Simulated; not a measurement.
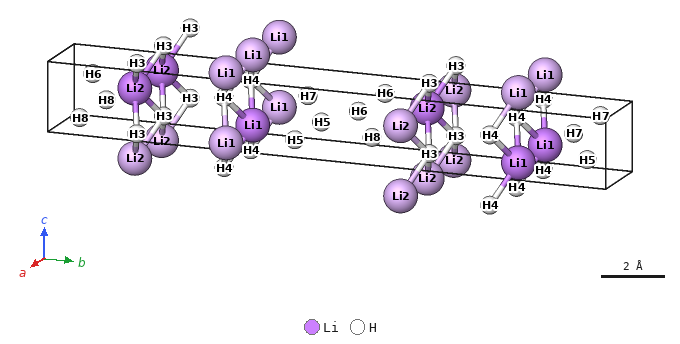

The structure (ball-and-stick view of the cell 2 times as large as that of the calculation, set on its symmetry axes, seen slightly off an axis; neighbours outside the cell are drawn fainter; atoms are numbered from 1 in the order of the input).

Single-point calculation, with input and output: LiH3

System: LiH3 (Cmcm, 8 atoms in the cell).
Method: DFT, PBE, paw_fr, spin-orbit coupling.

The structure was made by swapping elements on the sites of another compound; it need not be a known phase. Figures and captions count atoms from 1; the log counts them from 0 in places.

## What the program printed
```
basis.fft_grid_basis auto: the FFT boxes are laid along the combinations [[1, 1, 0], [0, 1, 0], [0, 0, 1]] of the cell's own vectors, 2.319, 9.606 and 2.314 Å long. The dense box has 16×72×16 points. Along the cell's own vectors, as sized, it would have 72×72×16, 4.50 times as many. Of the 8 symmetry operations that the crystal satisfies within crystal.symmetry.tolerance (time reversal apart; of a slab, those that keep its plane) the dense box along the cell's own vectors carries 8, and the one as laid loses 4 of those. basis.fft_grid_basis: typed keeps the cell's own vectors: state it where this run's energies or levels are differenced outside the engine with another run's, or held beside a run that keeps those vectors.
Engine: dft, x86_64-unknown-linux-gnu
Pseudopotentials: kind: paw_fr
Pseudopotential: Li, paw_fr, valence charge 3, recommended cutoff 420 eV (normal), Li.paw#standard-fr
Pseudopotential: H, paw_fr, valence charge 1, recommended cutoff 420 eV (normal), H.paw#standard-fr
Functional definition: PBE
  parameter kappa = 0.804
  parameter beta = 0.06672455060314922
  exchange = pbe_x(kappa = kappa, mu = beta*pi^2/3)
  correlation = pbe_c(beta = beta)
non-collinear run that drives no moment, with spin-orbit: no starting moment large enough to seed its density (crystal.atoms[].spin), no starting occupations that ask for one, no magnetisation constraint and no magnetic field, so the semilocal B_xc is pinned to zero
Crystal: 8 atoms, lattice volume = 51.160 Å³
Basis set: ecut = 420 eV, 995 PW (Γ), FFT grids on a1+a2, a2, a3, exchange–correlation on 32×144×32 points (8 copies of the dense FFT grid, shifted against one another)
Bands: 28, of which v1, the nominal top of the filled ones, is band 12 counted from 1 (11 counted from 0)
Symmetry: 8 space group operations + 8 with time reversal
Magnetic group: BNS 63.458 (UNI 556), of the structure as read, at distance tolerance 3.7e-5 Å
k-points: 657 of 4096
Projection manifold: j_resolved (fully-relativistic pseudo-atomic orbitals)
Non-local potential: Li, projectors of the file, l = 0: 3, l = 1: 4, l = 2: 2
Non-local potential: H, projectors of the file, l = 0: 2, l = 1: 2
PAW form: soft (Blöchl's): semilocal exchange-correlation on the pseudo side does not see the compensation charge
PAW one-centre angular grid: Li, 110 points (default); XC on 64 Gauss nodes
PAW one-centre angular grid: H, 110 points (default); XC on 64 Gauss nodes
Initial density: superposition of atomic densities (chi_scale 0.1, normalization cell, long waves 27 % of neutral atoms (reshape's long-wave potential 1.27 eV rms, cloud 1.59 Å wide))
Initial wavefunctions: pseudopotential atomic-orbital guess
Functional: x = pbe(κ = 0.804, μ = 0.2195149727645171), c = pbe(β = 0.06672455060314922)
SCF iter   1: F=—  HF=-504.159689 eV  |F-HF|=—  |Δ(HF+E_count)|=         —  Δρ=8.57e-2  dr2=1.43e1  dr2_m=0.00e0 (ungated)  ethr=3.10e-3  |M|=0.00e0 ∫|m|=0.00e0 μB  |m|>n=0.0e0 m-floor=0.0e0 τ_xc=0.0e0  β_m=0.30  ⟨swp⟩=5.6  Hψ=43302  notcnv=0  defer=1058
preconditioner: auto → none  [insulator: Δε(μ)=0.010 eV  Ē_g=11.670 eV  σ=0.010 eV  W_gap=0.59  n_scr=6 (ndim 8)  ℏωp=14.7 eV  f_vac=0.000  D(μ)=0.65/eV (n_scr^D=4)  ε∞_Penn≈2.6]
SCF iter   2: F=—  HF=-500.809569 eV  |F-HF|=—  |Δ(HF+E_count)|=    3.35e0  S|Δr|=    0.00e0  Δρ=3.12e-2  dr2=4.58e0  dr2_m=0.00e0 (ungated)  ethr=3.10e-3  |M|=0.00e0 ∫|m|=0.00e0 μB  |m|>n=0.0e0 m-floor=0.0e0 τ_xc=0.0e0  β_m=0.25  ⟨swp⟩=3.4  Hψ=18583  notcnv=0  defer=6418
SCF iter   3: F=—  HF=-500.520809 eV  |F-HF|=—  |Δ(HF+E_count)|=   2.89e-1  S|Δr|=    0.00e0  Δρ=3.65e-2  dr2=1.71e0  dr2_m=0.00e0 (ungated)  ethr=3.10e-3  |M|=0.00e0 ∫|m|=0.00e0 μB  |m|>n=0.0e0 m-floor=0.0e0 τ_xc=0.0e0  β_m=0.35  ⟨swp⟩=2.3  Hψ=13898  notcnv=0  defer=6358
SCF iter   4: F=—  HF=-500.385196 eV  |F-HF|=—  |Δ(HF+E_count)|=   1.36e-1  S|Δr|=    0.00e0  Δρ=1.90e-2  dr2=1.55e0  dr2_m=0.00e0 (ungated)  ethr=3.10e-3  |M|=0.00e0 ∫|m|=0.00e0 μB  |m|>n=0.0e0 m-floor=0.0e0 τ_xc=0.0e0  β_m=0.32  ⟨swp⟩=2.2  Hψ=13953  notcnv=0  defer=6296
SCF iter   5: F=—  HF=-500.301136 eV  |F-HF|=—  |Δ(HF+E_count)|=   8.41e-2  S|Δr|=    0.00e0  Δρ=1.33e-2  dr2=7.30e-1  dr2_m=0.00e0 (ungated)  ethr=3.10e-3  |M|=0.00e0 ∫|m|=0.00e0 μB  |m|>n=0.0e0 m-floor=0.0e0 τ_xc=0.0e0  β_m=0.58  ⟨swp⟩=1.1  Hψ=10901  notcnv=0  defer=6168
SCF iter   6: F=—  HF=-500.234332 eV  |F-HF|=—  |Δ(HF+E_count)|=   6.68e-2  S|Δr|=    0.00e0  Δρ=5.33e-3  dr2=1.12e-1  dr2_m=0.00e0 (ungated)  ethr=3.10e-3  |M|=0.00e0 ∫|m|=0.00e0 μB  |m|>n=0.0e0 m-floor=0.0e0 τ_xc=0.0e0  β_m=0.48  ⟨swp⟩=1.5  Hψ=6783  notcnv=0  defer=6148
SCF iter   7: F=—  HF=-500.220075 eV  |F-HF|=—  |Δ(HF+E_count)|=   1.43e-2  S|Δr|=    0.00e0  Δρ=1.59e-3  dr2=9.27e-3  dr2_m=0.00e0 (ungated)  ethr=9.36e-4  |M|=0.00e0 ∫|m|=0.00e0 μB  |m|>n=0.0e0 m-floor=0.0e0 τ_xc=0.0e0  β_m=0.74  ⟨swp⟩=1.2  Hψ=10730  notcnv=0  defer=6190
SCF iter   8: F=—  HF=-500.218771 eV  |F-HF|=—  |Δ(HF+E_count)|=   1.30e-3  S|Δr|=    0.00e0  Δρ=2.76e-4  dr2=1.87e-4  dr2_m=0.00e0 (ungated)  ethr=7.73e-5  |M|=0.00e0 ∫|m|=0.00e0 μB  |m|>n=0.0e0 m-floor=0.0e0 τ_xc=0.0e0  β_m=0.75  ⟨swp⟩=2.2  Hψ=8314  notcnv=0  defer=6330
SCF iter   9: F=—  HF=-500.218757 eV  |F-HF|=—  |Δ(HF+E_count)|=   1.39e-5  S|Δr|=    0.00e0  Δρ=1.06e-4  dr2=4.13e-5  dr2_m=0.00e0 (ungated)  ethr=1.56e-6  |M|=0.00e0 ∫|m|=0.00e0 μB  |m|>n=0.0e0 m-floor=0.0e0 τ_xc=0.0e0  β_m=0.85  ⟨swp⟩=1.4  Hψ=6616  notcnv=0  defer=6330
SCF iter  10: F=—  HF=-500.218752 eV  |F-HF|=—  |Δ(HF+E_count)|=   5.39e-6  S|Δr|=    0.00e0  Δρ=2.82e-5  dr2=1.70e-6  dr2_m=0.00e0 (ungated)  ethr=3.44e-7  |M|=0.00e0 ∫|m|=0.00e0 μB  |m|>n=0.0e0 m-floor=0.0e0 τ_xc=0.0e0  β_m=0.74  ⟨swp⟩=1.0  Hψ=6594  notcnv=0  defer=6330
SCF iter  11: F=—  HF=-500.218752 eV  |F-HF|=—  |Δ(HF+E_count)|=   2.03e-7  S|Δr|=    0.00e0  Δρ=9.60e-6  dr2=1.08e-7  dr2_m=0.00e0 (ungated)  ethr=1.41e-8  |M|=0.00e0 ∫|m|=0.00e0 μB  |m|>n=0.0e0 m-floor=0.0e0 τ_xc=0.0e0  β_m=0.80  ⟨swp⟩=1.1  Hψ=6108  notcnv=0  defer=6330
SCF iter  12: F=-500.218752 eV  HF=-500.218752 eV  |F-HF|=4.45e-9  |Δ(HF+E_count)|=   1.59e-8  S|Δr|=    0.00e0  Δρ=1.48e-6  dr2=5.13e-9  dr2_m=0.00e0 (ungated)  ethr=8.33e-10  |M|=0.00e0 ∫|m|=0.00e0 μB  |m|>n=0.0e0 m-floor=0.0e0 τ_xc=0.0e0  ⟨swp⟩=10.1  Hψ=50409  notcnv=0
SCF 1 converged in 12 iterations: F = -500.218752 eV  dr2 = 5.13e-9
  greatest PAW one-centre occupation: 1.000 electrons in one spin orbital (limit 2), on the Li atom at site 1 (counted from 0), in its partial waves of l = 0
```

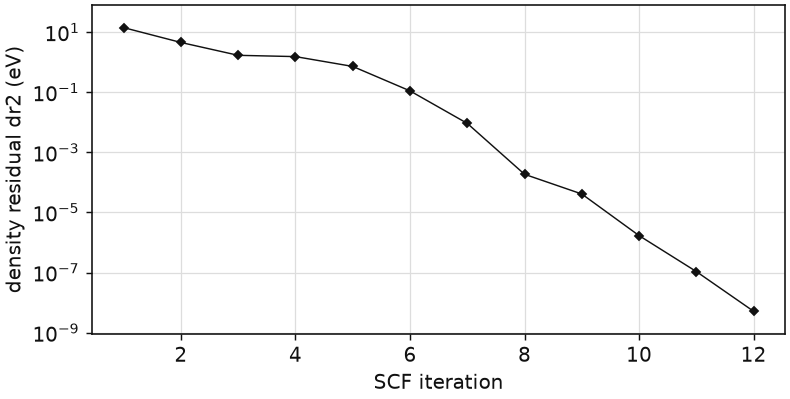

Convergence of the self-consistent field: density residual dr2 against the SCF iteration. The residual falls at every step.

```
SCF converged after 12 iterations
Stability not checked: this state was not tested for a lower state beside it, because cold or Methfessel-Paxton smearing, or corrected tetrahedra, fill the levels in a way that the test cannot read (fill_not_monotonic; see scf.lower_state_search)
Magnetization: |M| = 0.0000 μB,  M = (+0.0000, +0.0000, +0.0000) μB
Absolute magnetization: 0.0000 μB (∫|m|)
  site 0: m = (+0.0000, +0.0000, +0.0000) μB, |m| = 0.0000 μB  (R = 0.71 Å)
  site 1: m = (+0.0000, +0.0000, +0.0000) μB, |m| = 0.0000 μB  (R = 0.71 Å)
  site 2: m = (+0.0000, +0.0000, +0.0000) μB, |m| = 0.0000 μB  (R = 0.71 Å)
  site 3: m = (+0.0000, +0.0000, +0.0000) μB, |m| = 0.0000 μB  (R = 0.71 Å)
  site 4: m = (+0.0000, +0.0000, +0.0000) μB, |m| = 0.0000 μB  (R = 0.68 Å)
  site 5: m = (+0.0000, +0.0000, +0.0000) μB, |m| = 0.0000 μB  (R = 0.68 Å)
  site 6: m = (+0.0000, +0.0000, +0.0000) μB, |m| = 0.0000 μB  (R = 0.68 Å)
  site 7: m = (+0.0000, +0.0000, +0.0000) μB, |m| = 0.0000 μB  (R = 0.68 Å)
Free energy (F): -500.218752 eV
Harris-Foulkes:  -500.218752 eV  (|F-HF|=4.45e-9)
Internal energy: -500.218741 eV  (E = F + TS)
E sigma→0 (E₀):  -500.218749 eV
Entropy (-TS):   -0.000011 eV (-0.001 meV/atom)
Fermi energy:    0.564165 eV
--- Per-component energies (eV) ---
  E_band       = -200.064966
  E_kinetic    = 119.686844
  E_local      = -332.040592  (includes V_loc(G=0)·N_el)
  E_nonlocal   = -58.300227
  E_hartree    = 96.730886
  E_xc         = -72.962836
  E_vxc        = -94.412206  (∫ρ·V_xc dr)
  E_paw        = -44.628720  (= ΣΔE_a)
  E_vpaw       = -28.455268  (= ΣTr[D̂ρ^β])
  E_aug_tail   = -0.005762  (compensation charges beyond the density's cutoff)
  E_ewald      = -208.698334
  E_smearing   = -0.000011  (= −TS)
  E_closure    = 0.000000  (closes the sum)
  Σ components = -500.218752   (vs F -500.218752, Δ=0.00e0)
--- Forces (eV/Å), atoms counted from 1 ---
  atom   1  Li     0.00000000     0.00199605     0.00000000
  atom   2  Li     0.00000000    -0.00199605     0.00000000
  atom   3  H      0.00000000     0.00096406     0.00000000
  atom   4  H      0.00000000    -0.00096406     0.00000000
  atom   5  H      0.00000000     0.00186561     0.00000000
  atom   6  H      0.00000000    -0.00186561     0.00000000
  atom   7  H      0.00000000    -0.00236061     0.00000000
  atom   8  H      0.00000000     0.00236061     0.00000000
  max |Σ_I F_I| component: 4.34e-19 eV/Å
--- Stress (GPa, compression-positive) ---
        0.215665       0.000000       0.000000
        0.000000      -0.040576       0.000000
        0.000000       0.000000      -0.188444
  P = ⅓ Tr σ = -0.0045 GPa (-0.045 kbar)
--- Band table (eV; the first three rows and the last of 657) ---
  k-point 0: bands = ["-43.8555", "-43.8555", "-43.8550", "-43.8550", "-9.2415", "-9.2415", "-7.5981", "-7.5981", "-4.5521", "-4.5521", "-2.9290", "-2.9290", "2.5367", "2.5367", "6.5157", "6.5157", "8.9513", "8.9513", "10.3337", "10.3337", "10.3436", "10.3436", "16.4301", "16.4301", "18.8899", "18.8899", "18.9097", "18.9097"]
  k-point 1: bands = ["-43.8511", "-43.8511", "-43.8505", "-43.8505", "-9.1388", "-9.1388", "-7.4990", "-7.4990", "-4.4879", "-4.4879", "-2.8834", "-2.8834", "2.6328", "2.6328", "6.6124", "6.6124", "8.9966", "8.9966", "9.8817", "9.8817", "10.0310", "10.0310", "16.4826", "16.4826", "17.5858", "17.5858", "18.4852", "18.4852"]
  k-point 2: bands = ["-43.8383", "-43.8383", "-43.8378", "-43.8378", "-8.8312", "-8.8312", "-7.2023", "-7.2023", "-4.2989", "-4.2989", "-2.7504", "-2.7504", "2.9207", "2.9207", "6.9029", "6.9029", "8.6196", "8.6196", "8.9766", "8.9766", "9.2754", "9.2754", "15.6670", "15.6670", "16.4011", "16.4011", "17.3881", "17.3881"]
  k-point 656: bands = ["-43.7369", "-43.7369", "-43.7369", "-43.7369", "-3.1663", "-3.1663", "-3.1663", "-3.1663", "-2.0814", "-2.0814", "-2.0814", "-2.0814", "-0.5243", "-0.5243", "-0.5243", "-0.5243", "7.4230", "7.4230", "7.4230", "7.4230", "10.3468", "10.3468", "10.3468", "10.3468", "11.4224", "11.4224", "11.4224", "11.4224"]
```

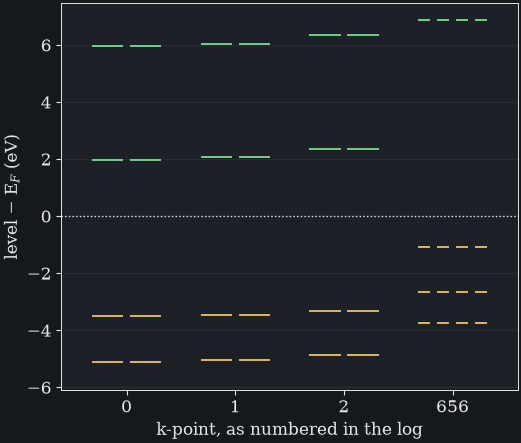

Kohn–Sham levels near the Fermi level (dotted) at the few k-points that the log prints; levels within 0.02 eV of each other stand side by side. The system is metallic on the full mesh.

This output came from the following input.

## Input
```yaml
crystal:
  lattice:
    - [1.1593129051, -9.5359549373, 0.0]
    - [1.1593129051, 9.5359549373, 0.0]
    - [0.0, 0.0, 2.3138461559]
  atoms:
    - { symbol: Li, position: [0.1563679029, 0.8436320971, 0.25] }
    - { symbol: Li, position: [0.8436320971, 0.1563679029, 0.75] }
    - { symbol: H, position: [0.3162065522, 0.6837934478, 0.25] }
    - { symbol: H, position: [0.6837934478, 0.3162065522, 0.75] }
    - { symbol: H, position: [0.5570453462, 0.4429546538, 0.25] }
    - { symbol: H, position: [0.4429546538, 0.5570453462, 0.75] }
    - { symbol: H, position: [0.0573297328, 0.9426702672, 0.75] }
    - { symbol: H, position: [0.9426702672, 0.0573297328, 0.25] }
kpoints:
  mp_grid: { grid: [16, 16, 16] }
hamiltonian:
  xc: pbe
  pseudopotentials: { kind: paw_fr }
scf:
  occupations: { method: methfessel_paxton, width: 0.01 }
output:
  forces: true
  eigenvalues: true
  stress: true
accuracy: medium
magnetization:
  noncollinear: true
  spin_orbit: true
```

Command:
```bash
dft run input.yaml --threads 1 --pin off --max-ram 2560MiB --backend cpu --events-out ev --progress --plain --runs-dir out
```

## Key numbers

- outcome: converged
- space group (tolerance 0.01 Å): Cmcm (63)
- electrons treated: 12
- free energy: −500.2188 eV
- Fermi energy: 0.564 eV
- gap on the k-point mesh: none (metallic)
- net moment of the cell: 0.00 μB
- integrated absolute moment: 0.00 μB
- pressure: 0.00 GPa
- largest force (length of the vector): 0.002 eV/Å
- hardware: 1 thread of Intel Xeon (Granite Rapids), 192 GiB of memory available, shared host
- wall time: 70 s
- peak memory: 1.5 GiB
